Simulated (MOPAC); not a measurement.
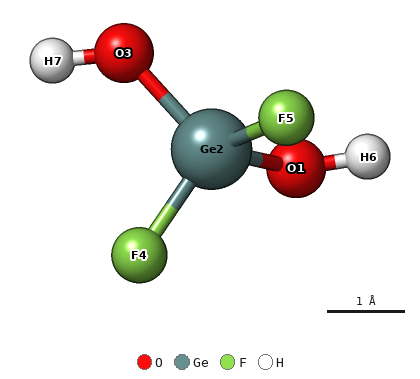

*The structure as given in the input (ball-and-stick view, seen at a tilt; atoms are numbered from 1 in the order of the input). Sticks mark near contacts.*

Bond lengths as drawn: F–Ge 1.69 Å, Ge–O 1.72 Å and H–O 0.94 Å.

## Frequency calculation of GeH2O2F2 (part 1 of 2)

The run: frequency calculation of GeH2O2F2. Method and program: PM6-D3H4, closed shell, dispersion D3H4 (MOPAC 23.2.5).

The geometry was optimised with PM6-D3H4.

## The input (run.mop)
```
FORCE THERMO PM6-D3H4 THREADS=1 AUX(PRECISION=6)
F2GeH2O2 charge 0
[OH][Ge]([OH])([F])[F]
O     -1.256871 1     0.528438 1     0.844577 1
Ge    -0.009899 1    -0.012227 1    -0.214404 1
O      1.416852 1    -0.517379 1     0.608929 1
F     -0.519418 1    -1.383143 1    -1.060171 1
F      0.325432 1     1.324273 1    -1.191984 1
H     -1.601068 1     1.404237 1     0.910470 1
H      1.770123 1    -1.391443 1     0.641673 1
```

Run on 1 thread of Arm Neoverse V1, 24 GiB of memory available, shared host.

Launch command:
```bash
mopac run.mop
```

## Output
```
MOPAC v23.2.5
PM6-D3H4 CALCULATION RESULTS

 *  PM6-D3H4   - CORRECT DISPERSION AND HYDROGEN BOND TERMS USING THE D3H4 METHOD
 *  FORCE      - FORCE CALCULATION SPECIFIED
 *  THREADS=1  - MULTI-THREADING NOT USED
 *  AUX        - OUTPUT AUXILIARY INFORMATION
 *  THERMO     - THERMODYNAMIC QUANTITIES TO BE CALCULATED
FORCE THERMO PM6-D3H4 THREADS=1 AUX(PRECISION=6)
 F2GeH2O2 charge 0
 [OH][Ge]([OH])([F])[F]
   ATOM   CHEMICAL          X               Y               Z
  NUMBER   SYMBOL      (ANGSTROMS)     (ANGSTROMS)     (ANGSTROMS)

     1       O         -1.25687100  *   0.52843800  *   0.84457700  *
     2      Ge         -0.00989900  *  -0.01222700  *  -0.21440400  *
     3       O          1.41685200  *  -0.51737900  *   0.60892900  *
     4       F         -0.51941800  *  -1.38314300  *  -1.06017100  *
     5       F          0.32543200  *   1.32427300  *  -1.19198400  *
     6       H         -1.60106800  *   1.40423700  *   0.91047000  *
     7       H          1.77012300  *  -1.39144300  *   0.64167300  *

          CARTESIAN COORDINATES

    NO.       ATOM           X           Y           Z

     1         O         -1.2569      0.5284      0.8446
     2        Ge         -0.0099     -0.0122     -0.2144
     3         O          1.4169     -0.5174      0.6089
     4         F         -0.5194     -1.3831     -1.0602
     5         F          0.3254      1.3243     -1.1920
     6         H         -1.6011      1.4042      0.9105
     7         H          1.7701     -1.3914      0.6417

           Empirical Formula: H2 O2 Ge F2  =     7 atoms

      MOLECULAR POINT GROUP   :   C2

      RHF CALCULATION, NO. OF DOUBLY OCCUPIED LEVELS = 16

          HEAT OF FORMATION =    -253.208865 KCALS/MOLE

          CARTESIAN COORDINATE DERIVATIVES

   NUMBER  ATOM         X            Y            Z

     1       O     -0.003061    -0.000794    -0.003033
     2      Ge     -0.000600     0.002133    -0.000190
     3       O     -0.000726    -0.002686     0.000655
     4       F     -0.000400    -0.000096    -0.000758
     5       F      0.000203    -0.000385    -0.000280
     6       H      0.005179     0.001526     0.004103
     7       H     -0.000597     0.000302    -0.000497

 DIPOLE           X         Y         Z       TOTAL
 POINT-CHG.    -0.467     0.710     0.000     0.850
 HYBRID         0.007    -0.011     0.000     0.014
 SUM           -0.459     0.699     0.000     0.837

          GRADIENT NORM =   0.00894

          MOLECULAR WEIGHT =  144.60

          ROTATIONAL CONSTANTS IN CM(-1)

          A =    0.12890390   B =    0.11485571   C =    0.11042602

           PRINCIPAL MOMENTS OF INERTIA IN UNITS OF 10**(-40)*GRAM-CM**2

          A =      217.1599   B =      243.7210   C =      253.4978

          ORIENTATION OF MOLECULE IN FORCE CALCULATION

    NO.       ATOM         X         Y         Z

     1          O      -1.7326    0.0147   -0.0000
     2         Ge      -0.0096    0.0147   -0.0000
     3          O       0.6754    1.5956   -0.0000
     4          F       0.5716   -0.6994    1.4165
     5          F       0.4145   -0.8026   -1.4165
     6          H      -2.2971   -0.2969   -0.6886
     7          H       1.1852    1.9899    0.6888

    FIRST DERIVATIVES WILL BE USED IN THE CALCULATION OF SECOND DERIVATIVES

          ESTIMATED TIME TO COMPLETE CALCULATION =        0.00 SECONDS

    FOR POINT-GROUP C2   THERE ARE   2 UNIQUE SYMMETRY FUNCTIONS.

 STEP:   1 TIME =     0.00 SECS, INTEGRAL =      0.00 TIME LEFT: 172800.00
 STEP:   2 TIME =     0.00 SECS, INTEGRAL =      0.00 TIME LEFT: 172800.00
 STEP:   3 TIME =     0.01 SECS, INTEGRAL =      0.01 TIME LEFT: 172799.99
 STEP:   4 TIME =     0.00 SECS, INTEGRAL =      0.01 TIME LEFT: 172799.99
 STEP:   5 TIME =     0.01 SECS, INTEGRAL =      0.02 TIME LEFT: 172799.98
 STEP:   6 TIME =     0.00 SECS, INTEGRAL =      0.02 TIME LEFT: 172799.98
 STEP:   7                       INTEGRAL =      0.02 TIME LEFT: 172799.98
 STEP:   8                       INTEGRAL =      0.02 TIME LEFT: 172799.98
 STEP:   9                       INTEGRAL =      0.02 TIME LEFT: 172799.98
 STEP:  10 TIME =     0.01 SECS, INTEGRAL =      0.02 TIME LEFT: 172799.98
 STEP:  11 TIME =     0.00 SECS, INTEGRAL =      0.02 TIME LEFT: 172799.98
 STEP:  12 TIME =     0.00 SECS, INTEGRAL =      0.02 TIME LEFT: 172799.98
 STEP:  13                       INTEGRAL =      0.02 TIME LEFT: 172799.98
 STEP:  14                       INTEGRAL =      0.02 TIME LEFT: 172799.98
 STEP:  15                       INTEGRAL =      0.02 TIME LEFT: 172799.98
 STEP:  16 TIME =     0.01 SECS, INTEGRAL =      0.03 TIME LEFT: 172799.97
 STEP:  17 TIME =     0.00 SECS, INTEGRAL =      0.03 TIME LEFT: 172799.97
 STEP:  18 TIME =     0.01 SECS, INTEGRAL =      0.04 TIME LEFT: 172799.96
 STEP:  19                       INTEGRAL =      0.04 TIME LEFT: 172799.96
 STEP:  20                       INTEGRAL =      0.04 TIME LEFT: 172799.96
 STEP:  21                       INTEGRAL =      0.04 TIME LEFT: 172799.96

(To convert to Hartree/Bohr^2, multiply by (10^(-21) x N x a0^2)/(4.184 x 627.51) =  0.0642)

           FORCE MATRIX IN MILLIDYNES/ANGSTROM

                  O  1      Ge  2       O  3       F  4       F  5       H  6
 ------------------------------------------------------------------------------
     O    1   5.725526
    Ge    2   3.564844  10.278438
     O    3   0.228175   3.564827   5.725526
     F    4   0.174125   3.753931   0.196298   4.000587
     F    5   0.196715   3.753841   0.174829   0.172806   4.000587
     H    6   2.811600   0.649230   0.049566   0.051581   0.094123   3.297387
     H    7   0.049678   0.649370   2.811421   0.094375   0.051411   0.024666

                  H  7
 ------------------
     H    7   3.297387

          HEAT OF FORMATION =    -253.208865 KCALS/MOLE

          ZERO POINT ENERGY      14.574 KCAL/MOL

           NORMAL COORDINATE ANALYSIS (Total motion = 1 Angstrom)

   Root No.       1         2         3         4         5         6         7         8

                 1 B       1 A       2 A       3 A       2 B       3 B       4 A       5 A

                 115.5     124.3     138.1     152.0     187.8     199.1     213.4     614.3

           1   -0.0085   -0.0075    0.0003    0.0096   -0.0510    0.0311   -0.0334   -0.1124
           2   -0.0168    0.0455    0.1043    0.0154    0.0717   -0.0564   -0.1087    0.0107
           3   -0.0193   -0.0916    0.0449   -0.0418    0.0840    0.0996    0.0058    0.0216
           4   -0.0096   -0.0095    0.0020    0.0112   -0.0497    0.0254   -0.0280   -0.0054
           5   -0.0063    0.0145   -0.0030   -0.0171   -0.0326    0.0167    0.0427    0.0082
           6    0.0140   -0.0000    0.0000    0.0000   -0.0374   -0.0442   -0.0000   -0.0000
           7   -0.0188   -0.0387   -0.0959   -0.0179    0.0455   -0.0394    0.1130    0.0349
           8   -0.0011    0.0250    0.0411   -0.0027   -0.0753    0.0510   -0.0126    0.1074
           9   -0.0194    0.0916   -0.0449    0.0418    0.0840    0.0996   -0.0058   -0.0216
          10    0.0267    0.0892    0.0109    0.0374    0.0668   -0.0846    0.0315    0.0439
          11    0.0027   -0.0071   -0.0887    0.0465    0.1165    0.0193   -0.0344   -0.0561
          12    0.0014   -0.0472   -0.0483    0.0196   -0.0071    0.0000   -0.0659    0.1135
          13    0.0131   -0.0289    0.0771   -0.0575    0.1334   -0.0159    0.0190    0.0340
          14    0.0234   -0.0847   -0.0452   -0.0158    0.0150   -0.0853   -0.0426   -0.0626
          15    0.0014    0.0472    0.0484   -0.0196   -0.0071    0.0000    0.0659   -0.1135
          16    0.0203    0.0365   -0.0489    0.0154   -0.1277   -0.0330    0.0025    0.1213
          17    0.3744   -0.2848    0.2785    0.3315    0.0760    0.2655    0.2181   -0.0808
          18   -0.2245    0.0178    0.0109   -0.1880    0.1466    0.0115   -0.1753   -0.1983
          19    0.3516    0.2468   -0.2361   -0.3104    0.0190    0.2305   -0.2012    0.0259
          20   -0.1303   -0.1467    0.1556    0.1177   -0.1474   -0.1358    0.0844   -0.1434
          21   -0.2244   -0.0177   -0.0109    0.1879    0.1466    0.0115    0.1753    0.1983

   Root No.       9        10        11        12        13        14        15

                 4 B       5 B       6 A       6 B       7 A       7 B       8 A

                 653.2     684.8     686.8     804.8     807.1    2402.3    2410.7

           1    0.0828    0.1160    0.1380    0.0672   -0.0450   -0.0188   -0.0194
           2   -0.0115   -0.0010   -0.0119    0.0125   -0.0148   -0.0075   -0.0077
           3   -0.0303   -0.0124   -0.0158    0.0280   -0.0310   -0.0165   -0.0166
           4   -0.0223   -0.0318   -0.0365   -0.0281    0.0048   -0.0010   -0.0002
           5   -0.0146   -0.0209    0.0556   -0.0185   -0.0074   -0.0007    0.0003
           6   -0.0143    0.0916   -0.0000   -0.0155    0.0000   -0.0009   -0.0000
           7    0.0224    0.0452   -0.0440    0.0382    0.0314   -0.0143    0.0147
           8    0.0806    0.1069   -0.1313    0.0567    0.0354   -0.0143    0.0148
           9   -0.0303   -0.0124    0.0159    0.0280    0.0310   -0.0165    0.0166
          10    0.0191   -0.0668    0.0392    0.0060    0.0058   -0.0001    0.0003
          11   -0.0213    0.0869   -0.0485   -0.0077   -0.0052    0.0002   -0.0003
          12    0.0400   -0.1711    0.0930    0.0170    0.0108   -0.0002    0.0006
          13   -0.0120    0.0532    0.0289   -0.0047    0.0024    0.0001    0.0002
          14    0.0260   -0.0959   -0.0552    0.0085   -0.0074   -0.0001   -0.0004
          15    0.0400   -0.1710   -0.0930    0.0170   -0.0108   -0.0002   -0.0006
          16   -0.2197   -0.0290   -0.0884    0.3084   -0.3313    0.3388    0.3380
          17    0.1176    0.0314    0.1017   -0.1098    0.0961    0.1361    0.1363
          18    0.2412    0.1234    0.1680   -0.2083    0.2494    0.3004    0.3006
          19    0.0206    0.0173   -0.0582    0.0218    0.0435    0.2595   -0.2594
          20   -0.2483   -0.0391    0.1216    0.3266    0.3422    0.2569   -0.2560
          21    0.2412    0.1234   -0.1681   -0.2084   -0.2495    0.3004   -0.3006

           MASS-WEIGHTED COORDINATE ANALYSIS (NORMAL COORDINATES)

   Root No.       1         2         3         4         5         6         7         8

                 1 B       1 A       2 A       3 A       2 B       3 B       4 A       5 A

                 115.5     124.3     138.1     152.0     187.8     199.1     213.4     614.3

           1   -0.0502   -0.0314    0.0014    0.0523   -0.1610    0.1191   -0.1328   -0.4047
           2   -0.0993    0.1902    0.4242    0.0838    0.2264   -0.2163   -0.4328    0.0385
           3   -0.1142   -0.3832    0.1825   -0.2275    0.2651    0.3816    0.0232    0.0779
           4   -0.1203   -0.0848    0.0172    0.1299   -0.3339    0.2072   -0.2376   -0.0410
           5   -0.0790    0.1291   -0.0262   -0.1979   -0.2193    0.1360    0.3619    0.0625
           6    0.1761   -0.0000    0.0000    0.0000   -0.2514   -0.3609   -0.0000   -0.0000
           7   -0.1111   -0.1620   -0.3898   -0.0977    0.1437   -0.1511    0.4500    0.1256
           8   -0.0066    0.1044    0.1673   -0.0146   -0.2377    0.1953   -0.0502    0.3867
           9   -0.1142    0.3832   -0.1826    0.2276    0.2651    0.3815   -0.0231   -0.0779
          10    0.1719    0.4067    0.0482    0.2218    0.2297   -0.3531    0.1367    0.1723
          11    0.0176   -0.0324   -0.3932    0.2759    0.4006    0.0808   -0.1492   -0.2200
          12    0.0092   -0.2152   -0.2142    0.1162   -0.0243    0.0000   -0.2857    0.4453
          13    0.0845   -0.1320    0.3416   -0.3413    0.4589   -0.0663    0.0825    0.1334
          14    0.1507   -0.3860   -0.2005   -0.0939    0.0515   -0.3562   -0.1847   -0.2456
          15    0.0092    0.2153    0.2143   -0.1162   -0.0243    0.0001    0.2858   -0.4453
          16    0.0300    0.0384   -0.0499    0.0211   -0.1011   -0.0317    0.0025    0.1096
          17    0.5544   -0.2991    0.2843    0.4530    0.0602    0.2554    0.2179   -0.0730
          18   -0.3324    0.0187    0.0111   -0.2568    0.1161    0.0110   -0.1752   -0.1792
          19    0.5207    0.2592   -0.2410   -0.4241    0.0150    0.2217   -0.2010    0.0234
          20   -0.1929   -0.1541    0.1588    0.1608   -0.1167   -0.1306    0.0844   -0.1296
          21   -0.3324   -0.0186   -0.0111    0.2568    0.1161    0.0111    0.1751    0.1792

   Root No.       9        10        11        12        13        14        15

                 4 B       5 B       6 A       6 B       7 A       7 B       8 A

                 653.2     684.8     686.8     804.8     807.1    2402.3    2410.7

           1    0.4097    0.2798    0.4488    0.3492   -0.2595   -0.1093   -0.1129
           2   -0.0568   -0.0025   -0.0386    0.0651   -0.0852   -0.0435   -0.0445
           3   -0.1498   -0.0299   -0.0515    0.1456   -0.1789   -0.0962   -0.0968
           4   -0.2348   -0.1633   -0.2529   -0.3114    0.0594   -0.0128   -0.0022
           5   -0.1542   -0.1072    0.3852   -0.2045   -0.0904   -0.0084    0.0034
           6   -0.1506    0.4703   -0.0000   -0.1712    0.0000   -0.0116   -0.0000
           7    0.1108    0.1089   -0.1430    0.1985    0.1813   -0.0834    0.0858
           8    0.3985    0.2577   -0.4271    0.2946    0.2043   -0.0830    0.0859
           9   -0.1498   -0.0300    0.0516    0.1456    0.1789   -0.0962    0.0968
          10    0.1028   -0.1755    0.1389    0.0337    0.0364   -0.0004    0.0017
          11   -0.1148    0.2283   -0.1718   -0.0439   -0.0325    0.0012   -0.0020
          12    0.2157   -0.4494    0.3295    0.0963    0.0681   -0.0015    0.0040
          13   -0.0645    0.1397    0.1024   -0.0269    0.0153    0.0009    0.0011
          14    0.1400   -0.2519   -0.1958    0.0484   -0.0463   -0.0008   -0.0023
          15    0.2157   -0.4494   -0.3295    0.0963   -0.0682   -0.0015   -0.0040
          16   -0.2728   -0.0176   -0.0722    0.4023   -0.4801    0.4948    0.4935
          17    0.1461    0.0190    0.0831   -0.1433    0.1393    0.1987    0.1990
          18    0.2994    0.0746    0.1372   -0.2718    0.3614    0.4386    0.4390
          19    0.0255    0.0105   -0.0475    0.0285    0.0631    0.3790   -0.3787
          20   -0.3083   -0.0237    0.0992    0.4261    0.4959    0.3751   -0.3738
          21    0.2995    0.0747   -0.1372   -0.2718   -0.3615    0.4386   -0.4390

          DESCRIPTION OF VIBRATIONS

 VIBRATION          1    1B          ATOM PAIR     ENERGY CONTRIBUTION    RADIAL
 FREQUENCY           115.55         O 1 -- Ge2         +21.7% ( 96.2%)      5.5%
 TRANSITION DIPOLE   0.6230         Ge2 -- O 3         +21.7% ( 96.2%)      5.5%
 TRAVEL (Ang.)       0.9842         O 3 -- H 7         +17.8% ( 87.3%)      2.3%
 REDUCED MASS        0.6025         O 1 -- H 6         +17.8% ( 87.3%)      2.3%
 EFFECTIVE MASS     28.2163         Ge2 -- F 4         +10.5% ( 67.1%)      5.3%
 FORCE CONSTANT      0.0047         Ge2 -- F 5         +10.5% ( 67.1%)      5.3%

 VIBRATION          2    1A          ATOM PAIR     ENERGY CONTRIBUTION    RADIAL
 FREQUENCY           124.29         Ge2 -- O 3         +31.2% (115.1%)      1.9%
 TRANSITION DIPOLE   0.7811         O 1 -- Ge2         +31.2% (115.1%)      1.9%
 TRAVEL (Ang.)       0.4354         O 1 -- H 6          +9.6% ( 63.9%)      7.4%
 REDUCED MASS        2.8620         O 3 -- H 7          +9.6% ( 63.9%)      7.4%
 EFFECTIVE MASS     40.7408
 FORCE CONSTANT      0.0261

 VIBRATION          3    2A          ATOM PAIR     ENERGY CONTRIBUTION    RADIAL
 FREQUENCY           138.12         O 1 -- Ge2         +39.7% (116.1%)      0.1%
 TRANSITION DIPOLE   0.5853         Ge2 -- O 3         +39.7% (116.1%)      0.1%
 TRAVEL (Ang.)       0.4012         O 1 -- H 6          +6.2% ( 46.0%)     79.1%
 REDUCED MASS        3.0326         O 3 -- H 7          +6.2% ( 46.0%)     79.1%
 EFFECTIVE MASS     36.5404
 FORCE CONSTANT      0.0341

 VIBRATION          4    3A          ATOM PAIR     ENERGY CONTRIBUTION    RADIAL
 FREQUENCY           152.00         Ge2 -- O 3         +20.6% ( 66.4%)      4.4%
 TRANSITION DIPOLE   0.4966         O 1 -- Ge2         +20.6% ( 66.4%)      4.4%
 TRAVEL (Ang.)       0.6005         Ge2 -- F 5         +16.3% ( 58.9%)      2.1%
 REDUCED MASS        1.2301         Ge2 -- F 4         +16.3% ( 58.9%)      2.1%
 EFFECTIVE MASS     21.9155         O 3 -- H 7         +13.1% ( 52.8%)      4.8%
 FORCE CONSTANT      0.0167         O 1 -- H 6         +13.1% ( 52.8%)      4.9%

 VIBRATION          5    2B          ATOM PAIR     ENERGY CONTRIBUTION    RADIAL
 FREQUENCY           187.79         O 1 -- Ge2         +22.3% (111.1%)      6.0%
 TRANSITION DIPOLE   1.9540         Ge2 -- O 3         +22.3% (111.1%)      6.0%
 TRAVEL (Ang.)       0.2439         Ge2 -- F 4         +19.6% (104.3%)      2.0%
 REDUCED MASS        6.0381         Ge2 -- F 5         +19.6% (104.3%)      2.0%
 EFFECTIVE MASS     59.5777
 FORCE CONSTANT      0.1255
```

Run time: the MOPAC run behind this (7 atoms in its input) took 0.08 s of wall time on one thread of Arm Neoverse V1. The machine was shared, so the time is rough.
